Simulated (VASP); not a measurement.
# Cr(100), strained in VASP

How does Cr(100), strained behave as a surface?

Program: VASP 6.6.1. Level of theory: PBEsol, spin-polarised from a ferromagnetic start; plane waves and PAW (Cr). Results are calculated unless marked as measured.

**1. Set-up**

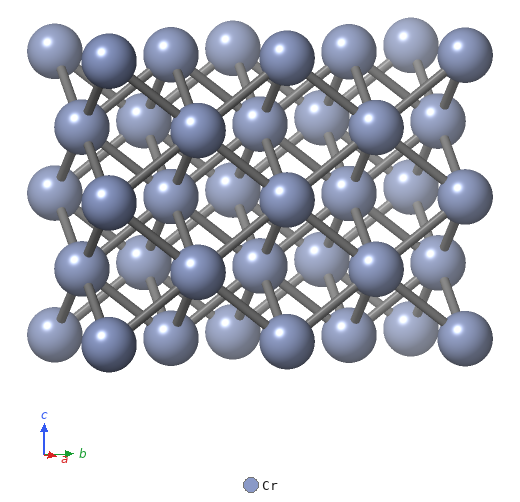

Start, viewed from the side, with the c axis up; chromium light blue. 1×2×1 cells are drawn. Some periodic images of atoms are drawn too.

The cell holds 10 atoms: 10 Cr. Its edges and angles: a = 3.905 Å, b = 3.905 Å, c = 23.957 Å, α = 90.0°, β = 90.0°, γ = 90.0°. Vacuum lies along c.

Structure file:

```xyz
10
Lattice="3.9050 0.0000 0.0000 0.0000 3.9050 0.0000 0.0000 0.0000 23.9573" Properties=species:S:1:pos:R:3
Cr    0.0000    0.0000    9.0000
Cr    1.9525    1.9525    9.0000
Cr    0.0000    1.9525   10.4893
Cr    1.9525    0.0000   10.4893
Cr    0.0000    0.0000   11.9787
Cr    1.9525    1.9525   11.9787
Cr    0.0000    1.9525   13.4680
Cr    1.9525    0.0000   13.4680
Cr    0.0000    0.0000   14.9573
Cr    1.9525    1.9525   14.9573
```

**2. Relaxing the slab**

All atoms relax at the fixed cell.

The input, INCAR:

```
SYSTEM = Cr
PREC = Normal
ENCUT = 300
EDIFF = 1E-05
NELM = 120
ISMEAR = -1
SIGMA = 0.1
LREAL = .FALSE.
ALGO = Fast
GGA = PS
NBANDS = 63
ISPIN = 2
MAGMOM = 3 3 3 3 3 3 3 3 3 3
LASPH = .TRUE.
LMAXMIX = 4
LORBIT = 11
LWAVE = .FALSE.
LCHARG = .FALSE.
KPAR = 4
IBRION = 2
NSW = 40
ISIF = 2
EDIFFG = -0.03
POTIM = 0.4
MAXMIX = 40
IDIPOL = 3
LDIPOL = .TRUE.
DIPOL = 0.5 0.5 0.5
```

The input, POSCAR:

```
Cr
1.0
    3.9050000000      0.0000000000      0.0000000000
    0.0000000000      3.9050000000      0.0000000000
    0.0000000000      0.0000000000     23.9573297706
Cr
10
Direct
    0.0000000000      0.0000000000      0.3756679098
    0.5000000000      0.5000000000      0.3756679098
    0.0000000000      0.5000000000      0.4378339549
    0.5000000000      0.0000000000      0.4378339549
    0.0000000000      0.0000000000      0.5000000000
    0.5000000000      0.5000000000      0.5000000000
    0.0000000000      0.5000000000      0.5621660451
    0.5000000000      0.0000000000      0.5621660451
    0.0000000000      0.0000000000      0.6243320902
    0.5000000000      0.5000000000      0.6243320902
```

The input, KPOINTS:

```
Automatic mesh
0
Gamma
10 10 1
0 0 0
```

The projector-augmented-wave data sets are Cr (PBE family, release 64).

Launch:

```bash
$ mpirun -np 4 vasp_std
```

Log:

```text
[banner, memory and clock lines left out]
running    4 mpi-ranks, on    1 nodes
 distrk:  each k-point on    1 cores,    4 groups
 distr:  one band on    1 cores,    1 groups

 POSCAR found type information on POSCAR Cr
 POSCAR found :  1 types and      10 ions
|                                                                             |
|               ----> ADVICE to this user running VASP <----                  |
|                                                                             |
|     You enforced a specific xc type in the INCAR file but a different       |
|     [... a line on the potential file left out ...]
|     I HOPE YOU KNOW WHAT YOU ARE DOING!                                     |
|                                                                             |

 LDA part: xc-table for (Slater+PW92), standard interpolation
 POSCAR, INCAR and KPOINTS ok, starting setup
 FFT: planning ... GRIDC
 FFT: planning ... GRID_SOFT
 FFT: planning ... GRID
 WAVECAR not read
 entering main loop
       N       E                     dE             d eps       ncg     rms          rms(c)
DAV:   1     0.412690147567E+03    0.41269E+03   -0.16228E+04  5292   0.599E+02
DAV:   2    -0.716684555875E+02   -0.48436E+03   -0.43193E+03  5306   0.204E+02
DAV:   3    -0.103812275798E+03   -0.32144E+02   -0.28778E+02  5809   0.763E+01
DAV:   4    -0.105017014396E+03   -0.12047E+01   -0.11809E+01  5651   0.179E+01
DAV:   5    -0.105049658618E+03   -0.32644E-01   -0.32604E-01  6730   0.241E+00    0.464E+01
RMM:   6    -0.217403963907E+03   -0.11235E+03   -0.26614E+02  5706   0.929E+01    0.108E+02
RMM:   7    -0.675629052825E+02    0.14984E+03   -0.38727E+01  5308   0.392E+01    0.220E+01
RMM:   8    -0.791271920651E+02   -0.11564E+02   -0.99339E+00  5321   0.124E+01    0.244E+01
RMM:   9    -0.757679444943E+02    0.33592E+01   -0.35536E+00  5322   0.116E+01    0.225E+01
RMM:  10    -0.752352714492E+02    0.53267E+00   -0.18444E+00  5320   0.755E+00    0.184E+01
RMM:  11    -0.756710819232E+02   -0.43581E+00   -0.11726E+00  5323   0.583E+00    0.134E+01
RMM:  12    -0.753171692299E+02    0.35391E+00   -0.12666E+00  5335   0.498E+00    0.830E+00
RMM:  13    -0.753292710708E+02   -0.12102E-01   -0.68842E-01  5339   0.335E+00    0.860E+00
RMM:  14    -0.758475477346E+02   -0.51828E+00   -0.32468E-01  5334   0.184E+00    0.901E+00
RMM:  15    -0.764620884463E+02   -0.61454E+00   -0.29646E-01  5415   0.258E+00    0.668E+00
RMM:  16    -0.793666045048E+02   -0.29045E+01   -0.70158E-01  5604   0.383E+00    0.492E+00
RMM:  17    -0.835498178448E+02   -0.41832E+01   -0.63990E-01  5694   0.260E+00    0.429E+00
RMM:  18    -0.866484391481E+02   -0.30986E+01   -0.60980E-01  5662   0.214E+00    0.335E+00
RMM:  19    -0.911658363153E+02   -0.45174E+01   -0.19474E+00  6285   0.353E+00    0.287E+00
RMM:  20    -0.935089306325E+02   -0.23431E+01   -0.14208E+00  5932   0.215E+00    0.176E+00
RMM:  21    -0.939354788199E+02   -0.42655E+00   -0.46502E-01  5747   0.129E+00    0.119E+00
RMM:  22    -0.939586245088E+02   -0.23146E-01   -0.92332E-02  5550   0.683E-01    0.822E-01
RMM:  23    -0.942790168201E+02   -0.32039E+00   -0.28168E-01  5851   0.108E+00    0.569E-01
RMM:  24    -0.943445000346E+02   -0.65483E-01   -0.56613E-02  5571   0.559E-01    0.436E-01
RMM:  25    -0.944357543061E+02   -0.91254E-01   -0.57693E-02  5682   0.512E-01    0.241E-01
RMM:  26    -0.945030360408E+02   -0.67282E-01   -0.13477E-02  5465   0.326E-01    0.187E-01
RMM:  27    -0.945771510136E+02   -0.74115E-01   -0.36912E-02  5685   0.276E-01    0.128E-01
RMM:  28    -0.946664566810E+02   -0.89306E-01   -0.14869E-02  5610   0.196E-01    0.981E-02
RMM:  29    -0.947029455481E+02   -0.36489E-01   -0.36611E-03  5583   0.143E-01    0.101E-01
RMM:  30    -0.947187327452E+02   -0.15787E-01   -0.44713E-04  5370   0.635E-02    0.737E-02
RMM:  31    -0.947222118823E+02   -0.34791E-02   -0.13991E-04  5147   0.411E-02    0.452E-02
RMM:  32    -0.947228225625E+02   -0.61068E-03   -0.69793E-05  4740   0.196E-02    0.257E-02
RMM:  33    -0.947229800986E+02   -0.15754E-03   -0.26872E-05  4064   0.121E-02    0.155E-02
RMM:  34    -0.947231611589E+02   -0.18106E-03   -0.26182E-05  4034   0.109E-02    0.391E-03
RMM:  35    -0.947232668839E+02   -0.10573E-03   -0.10820E-05  3818   0.754E-03    0.787E-03
RMM:  36    -0.947233062457E+02   -0.39362E-04   -0.45973E-06  3646   0.639E-03    0.750E-03
RMM:  37    -0.947233232066E+02   -0.16961E-04   -0.25236E-06  3337   0.430E-03    0.654E-03
RMM:  38    -0.947233334144E+02   -0.10208E-04   -0.79956E-07  2535   0.232E-03    0.404E-03
RMM:  39    -0.947233367983E+02   -0.33839E-05   -0.62618E-07  2452   0.220E-03
   1 F= -.94723337E+02 E0= -.94559124E+02  d E =-.947233E+02  mag=     7.9998
 curvature:   0.00 expect dE= 0.000E+00 dE for cont linesearch  0.000E+00
 trial: gam= 0.00000 g(F)=  0.142E+00 g(S)=  0.000E+00 ort = 0.000E+00 (trialstep = 0.100E+01)
 search vector abs. value=  0.142E+00
 bond charge predicted
       N       E                     dE             d eps       ncg     rms          rms(c)
DAV:   1    -0.947818344621E+02   -0.58501E-01   -0.10846E+01  5556   0.851E+00    0.247E+00
RMM:   2    -0.947744154408E+02    0.74190E-02   -0.23599E-01  5311   0.294E+00    0.221E+00
RMM:   3    -0.948266354642E+02   -0.52220E-01   -0.63203E-02  5538   0.102E+00    0.127E+00
RMM:   4    -0.948467417282E+02   -0.20106E-01   -0.14240E-02  5602   0.465E-01    0.885E-01
RMM:   5    -0.948498192663E+02   -0.30775E-02   -0.58333E-03  5313   0.334E-01    0.522E-01
RMM:   6    -0.948524904820E+02   -0.26712E-02   -0.27772E-03  5349   0.200E-01    0.202E-01
RMM:   7    -0.948535523108E+02   -0.10618E-02   -0.12609E-03  5437   0.109E-01    0.735E-02
RMM:   8    -0.948537166778E+02   -0.16437E-03   -0.57649E-04  5359   0.727E-02    0.373E-02
RMM:   9    -0.948537425003E+02   -0.25822E-04   -0.11775E-04  5233   0.495E-02    0.156E-02
RMM:  10    -0.948538324032E+02   -0.89903E-04   -0.45659E-05  4670   0.213E-02    0.971E-03
RMM:  11    -0.948538878887E+02   -0.55486E-04   -0.12250E-05  3773   0.159E-02    0.524E-03
RMM:  12    -0.948538992777E+02   -0.11389E-04   -0.48298E-06  3497   0.776E-03    0.387E-03
RMM:  13    -0.948539099659E+02   -0.10688E-04   -0.13427E-06  3227   0.575E-03    0.228E-03
RMM:  14    -0.948539215224E+02   -0.11557E-04   -0.99220E-07  3107   0.389E-03    0.124E-03
RMM:  15    -0.948539263645E+02   -0.48421E-05   -0.42984E-07  2602   0.249E-03
   2 F= -.94853926E+02 E0= -.94693129E+02  d E =-.130590E+00  mag=     7.7063
[...]
3 F= -.95065005E+02 E0= -.94913098E+02  d E =-.341668E+00  mag=     6.7644
[...]
4 F= -.95067261E+02 E0= -.94916160E+02  d E =-.343924E+00  mag=     6.6218
[...]
5 F= -.95145759E+02 E0= -.94995760E+02  d E =-.784983E-01  mag=     6.5529
[...]
6 F= -.95168377E+02 E0= -.95018672E+02  d E =-.101116E+00  mag=     6.4971
 curvature:  -2.45 expect dE=-0.947E-02 dE for cont linesearch -0.269E-05
 trial: gam=-0.08835 g(F)=  0.387E-02 g(S)=  0.000E+00 ort = 0.316E-03 (trialstep = 0.196E+01)
 search vector abs. value=  0.453E-02
 bond charge predicted
       N       E                     dE             d eps       ncg     rms          rms(c)
DAV:   1    -0.951663946328E+02    0.19740E-02   -0.13055E+00  5320   0.307E+00    0.662E-01
RMM:   2    -0.951678428792E+02   -0.14482E-02   -0.20915E-02  5301   0.975E-01    0.114E-01
RMM:   3    -0.951716602622E+02   -0.38174E-02   -0.51797E-03  5429   0.284E-01    0.827E-02
RMM:   4    -0.951718834055E+02   -0.22314E-03   -0.96349E-04  5740   0.147E-01    0.396E-02
RMM:   5    -0.951719848835E+02   -0.10148E-03   -0.26764E-04  5360   0.548E-02    0.205E-02
RMM:   6    -0.951719853247E+02   -0.44119E-06   -0.48221E-05  4789   0.302E-02
   7 F= -.95171985E+02 E0= -.95022161E+02  d E =-.360824E-02  mag=     6.6257
 trial-energy change:   -0.003608  1 .order   -0.003625   -0.007551    0.000302
 step:   1.8881(harm=  1.8881)  dis= 0.01172  next Energy=   -95.172007 (dE=-0.363E-02)
 reached required accuracy - stopping structural energy minimisation
```

Run time: 6.3 min. Hardware: 4 MPI ranks of AMD EPYC 9R45, shared host; peak memory 1.6 GiB; 23 min of CPU time.

The logs omit lines about the potential files and the build; timing stands in the text.

OUTCAR, selected parts (step 2):

```text
ion  position               nearest neighbor table
   1  0.000  0.000  0.376-   3 2.46   4 2.46   3 2.46   4 2.46   2 2.76   2 2.76   2 2.76   2 2.76
                             5 2.98
   2  0.500  0.500  0.376-   3 2.46   4 2.46   4 2.46   3 2.46   1 2.76   1 2.76   1 2.76   1 2.76
                             6 2.98
   3  0.000  0.500  0.438-   1 2.46   2 2.46   5 2.46   6 2.46   1 2.46   5 2.46   2 2.46   6 2.46
                             4 2.76   4 2.76   4 2.76   4 2.76   7 2.98
   4  0.500  0.000  0.438-   1 2.46   2 2.46   5 2.46   6 2.46   2 2.46   6 2.46   1 2.46   5 2.46
                             3 2.76   3 2.76   3 2.76   3 2.76   8 2.98
   5  0.000  0.000  0.500-   3 2.46   4 2.46   7 2.46   8 2.46   3 2.46   7 2.46   4 2.46   8 2.46
                             6 2.76   6 2.76   6 2.76   6 2.76   9 2.98   1 2.98
   6  0.500  0.500  0.500-   3 2.46   4 2.46   7 2.46   8 2.46   4 2.46   8 2.46   3 2.46   7 2.46
                             5 2.76   5 2.76   5 2.76   5 2.76  10 2.98   2 2.98
   7  0.000  0.500  0.562-   5 2.46   6 2.46   9 2.46  10 2.46   5 2.46   9 2.46   6 2.46  10 2.46
                             8 2.76   8 2.76   8 2.76   8 2.76   3 2.98
   8  0.500  0.000  0.562-   5 2.46   6 2.46   9 2.46  10 2.46   6 2.46  10 2.46   5 2.46   9 2.46
                             7 2.76   7 2.76   7 2.76   7 2.76   4 2.98
   9  0.000  0.000  0.624-   7 2.46   8 2.46   7 2.46   8 2.46  10 2.76  10 2.76  10 2.76  10 2.76
                             5 2.98
  10  0.500  0.500  0.624-   7 2.46   8 2.46   8 2.46   7 2.46   9 2.76   9 2.76   9 2.76   9 2.76
                             6 2.98

  LATTYP: Found a simple tetragonal cell.
 ALAT       =     3.9050000000
 C/A-ratio  =     6.1350396340

 Subroutine GETGRP returns: Found 16 space group operations
 (whereof 16 operations were pure point group operations)

The static configuration has the point symmetry D_4h.

 Found     21 irreducible k-points:

   k-points           NKPTS =     21   k-points in BZ     NKDIM =     21   number of bands    NBANDS=     63

   dimension x,y,z NGX =    18 NGY =   18 NGZ =  108
   dimension x,y,z NGXF=    36 NGYF=   36 NGZF=  216

   ENCUT  =  300.0 eV  22.05 Ry    4.70 a.u.   5.51  5.51 33.83*2*pi/ulx,y,z

   NELECT =      60.0000    total number of electrons

 k-points in reciprocal lattice and weights: Automatic mesh
   0.00000000  0.00000000  0.00000000       0.010
   0.10000000  0.00000000  0.00000000       0.040
   0.20000000  0.00000000  0.00000000       0.040
   0.30000000  0.00000000  0.00000000       0.040
   0.40000000  0.00000000  0.00000000       0.040
   0.50000000  0.00000000  0.00000000       0.020
   0.10000000  0.10000000  0.00000000       0.040
   0.20000000  0.10000000  0.00000000       0.080
   0.30000000  0.10000000  0.00000000       0.080
[...]
0.50000000  0.40000000  0.00000000       0.040
   0.50000000  0.50000000  0.00000000       0.010

 dipolmoment           0.000000      0.000000     -0.000000 electrons x Angstroem

 average (electrostatic) potential at core
       1 -48.6582       2 -48.6582       3 -48.7379       4 -48.7379       5 -48.8195
       6 -48.8195       7 -48.7379       8 -48.7379       9 -48.6582      10 -48.6582

 E-fermi :  -0.1605

 spin component 1
 k-point     1 :       0.0000    0.0000    0.0000
  band No.  band energies     occupation
    ...
     28      -0.8697      0.99917
     29      -0.8549      0.99904
     30      -0.8549      0.99904
     31      -0.4920      0.96494
     32      -0.4583      0.95156
     33       0.2710      0.01318
     34       0.3086      0.00909
     35       0.3967      0.00379
     36       0.6314      0.00036
     37       0.7946      0.00007
    ...

 k-point     2 :       0.1000    0.0000    0.0000
  band No.  band energies     occupation
    ...
     28      -0.9846      0.99974
     29      -0.7726      0.99781
     30      -0.7251      0.99648
     31      -0.3234      0.83595
     32      -0.2316      0.67062
     33      -0.0069      0.17702
     34       0.2792      0.01216
     35       0.3254      0.00770
     36       0.4256      0.00284
     37       0.6359      0.00035
    ...

 k-point     3 :       0.2000    0.0000    0.0000
  band No.  band energies     occupation
    ...
     28      -0.9671      0.99969
     29      -0.8515      0.99900
     30      -0.4528      0.94894
     31      -0.2081      0.61681
     32      -0.1813      0.55166
     33      -0.1503      0.47436
     34      -0.0710      0.28997
     35      -0.0210      0.19853
     36       0.1333      0.05029
     37       0.1551      0.04086
    ...

 k-point     4 :       0.3000    0.0000    0.0000
  band No.  band energies     occupation
    ...
     30      -0.6743      0.99416
     31      -0.6674      0.99375
     32      -0.6015      0.98799
     33      -0.4483      0.94674
     34      -0.2025      0.60342
     35      -0.1156      0.38962
     36      -0.0762      0.30094
     37       0.4571      0.00207
     38       0.4991      0.00136
     39       0.5027      0.00132
    ...

 k-point     5 :       0.4000    0.0000    0.0000
  band No.  band energies     occupation
    ...
     30      -1.0508      0.99986
     31      -0.9505      0.99963
     32      -0.8145      0.99856
     33      -0.7331      0.99675
     34      -0.6863      0.99482
     35      -0.0812      0.31142
     36       0.2033      0.02562
     37       0.2282      0.02009
     38       0.3799      0.00448
     39       0.8472      0.00004
    ...

 k-point     6 :       0.5000    0.0000    0.0000
  band No.  band energies     occupation
    ...
     30      -1.2435      0.99998
     31      -0.8954      0.99936
     32      -0.8954      0.99936
     33      -0.8635      0.99912
     34      -0.8635      0.99912
     35       0.0174      0.14437
     36       0.0174      0.14437
     37       0.3330      0.00713
     38       0.3330      0.00713
     39       1.1311      0.00000
    ...

  Total        3.9906526      3.9906526     -0.0851419      0.0000000     -0.0000000      0.0000000
  in kB       17.5014493     17.5014493     -0.3733994      0.0000000     -0.0000000      0.0000000
  external PRESSURE =      11.5431664 kB  Pullay stress =       0.0000000 kB

  energy-cutoff  :      300.00
  volume of cell :      365.33
      direct lattice vectors                 reciprocal lattice vectors
     3.905000000  0.000000000  0.000000000     0.256081946  0.000000000  0.000000000
     0.000000000  3.905000000  0.000000000     0.000000000  0.256081946  0.000000000
     0.000000000  0.000000000 23.957329771     0.000000000  0.000000000  0.041740879

 POSITION                                       TOTAL-FORCE (eV/Angst)
 -----------------------------------------------------------------------------------
      3.90500      0.00000      9.21118         0.000000     -0.000000      0.003471
      1.95250      1.95250      9.21118         0.000000      0.000000      0.003471
      3.90500      1.95250     10.53633        -0.000000      0.000000     -0.007432
      1.95250      0.00000     10.53633        -0.000000      0.000000     -0.007432
      0.00000      0.00000     11.97866         0.000000      0.000000     -0.000000
      1.95250      1.95250     11.97866         0.000000      0.000000     -0.000000
      0.00000      1.95250     13.42100         0.000000     -0.000000      0.007432
      1.95250      0.00000     13.42100         0.000000     -0.000000      0.007432
      0.00000      0.00000     14.74615        -0.000000     -0.000000     -0.003471
      1.95250      1.95250     14.74615         0.000000      0.000000     -0.003471
 -----------------------------------------------------------------------------------
    total drift:                                0.000000      0.000000     -0.000000

  FREE ENERGIE OF THE ION-ELECTRON SYSTEM (eV)
  ---------------------------------------------------
  free  energy   TOTEN  =       -95.1719853247 eV

  energy  without entropy=      -94.8723361026  energy(sigma->0) =      -95.02216071

 reached required accuracy - stopping structural energy minimisation

 vacuum level on the upper side and lower side of the slab         3.732         3.732

 total charge
# of ion       s       p       d       tot
------------------------------------------
    1        0.542   0.492   4.418   5.451
    2        0.542   0.492   4.418   5.451
    3        0.607   0.776   4.582   5.966
    4        0.607   0.776   4.582   5.966
    5        0.586   0.769   4.528   5.883
    6        0.586   0.769   4.528   5.883
    7        0.607   0.776   4.582   5.966
    8        0.607   0.776   4.582   5.966
    9        0.542   0.492   4.418   5.451
   10        0.542   0.492   4.418   5.451
--------------------------------------------------
tot          5.769   6.610  45.055  57.434

 magnetization (x)
# of ion       s       p       d       tot
------------------------------------------
    1        0.023   0.030   1.935   1.988
    2        0.023   0.030   1.935   1.988
    3       -0.014  -0.004  -0.865  -0.883
    4       -0.014  -0.004  -0.865  -0.883
    5        0.006  -0.014   0.752   0.744
    6        0.006  -0.014   0.752   0.744
    7       -0.014  -0.004  -0.865  -0.883
    8       -0.014  -0.004  -0.865  -0.883
    9        0.023   0.030   1.935   1.988
   10        0.023   0.030   1.935   1.988
--------------------------------------------------
tot          0.050   0.076   5.783   5.910

[... 6 further parts left out ...]
```

The magnetic state follows from one typed start and may not be the lowest. The PAW data sets were made with PBE, which is usual practice but a small mismatch for other functionals. The data set Cr keeps the semicore shell frozen, which is cheaper and a little less accurate. The run keeps the 16 symmetry operations of its start, so it cannot find a distortion of lower symmetry.

(Part 1 of 4 ends here.)

[Lines on the potential files, build, host, timing and source positions are cut from VASP's logs without a mark.]

[Logs are printed without paths, hosts, clocks, repeated set-up lines and the standing remarks that a program may print on its own settings, such as how far it seeks lower states.]

[Hosts, paths, dates, database ids (printed as entryN), source tags and the programs' standing remarks are cut or masked in the printed files.]

[Runs that stopped without an error message from VASP are left out.]

[In band tables of VASP the shares of atoms and orbitals are scaled to a sum of 1 inside the atoms' spheres.]
